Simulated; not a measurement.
# Relaxation around an As vacancy in BAs

An As vacancy in BAs, a crystal with space group F4̄3m: charge state +3, in a supercell of 35 atoms. The atoms were relaxed with r²SCAN.

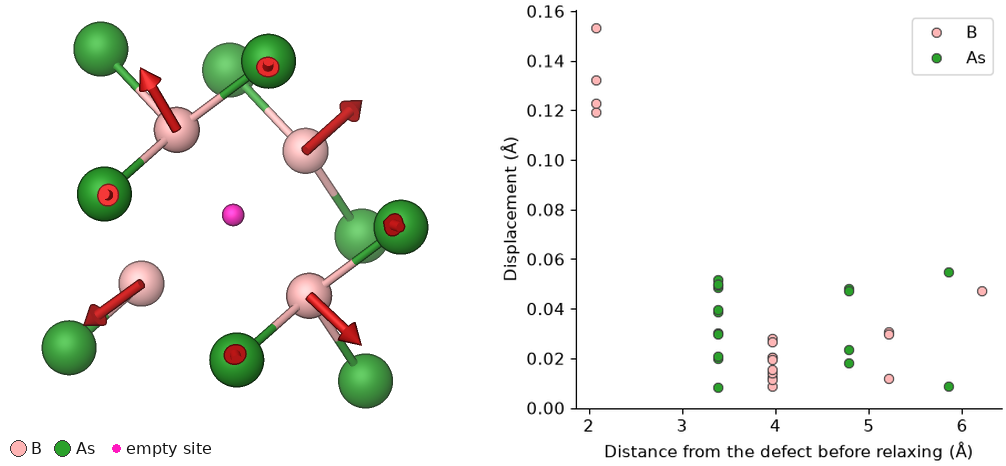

Left: the surroundings of the defect before relaxing, with arrows 10 times as long as the displacements. Right: how far each atom moves.

The nearest neighbours of the empty site are four B. Their distance from it grows from 2.07 to 2.20 Å on average. The largest displacement is 0.15 Å; beyond 3.4 Å, half the shortest distance between a defect and its periodic image, no atom moves by more than 0.06 Å.

Measured cost: 65 s on 4 threads of Arm Neoverse V1, shared host (relaxation of atoms, r2SCAN, B18As17, 35 atoms, charge +3, k-mesh 1×1×1, cutoff 500 eV).
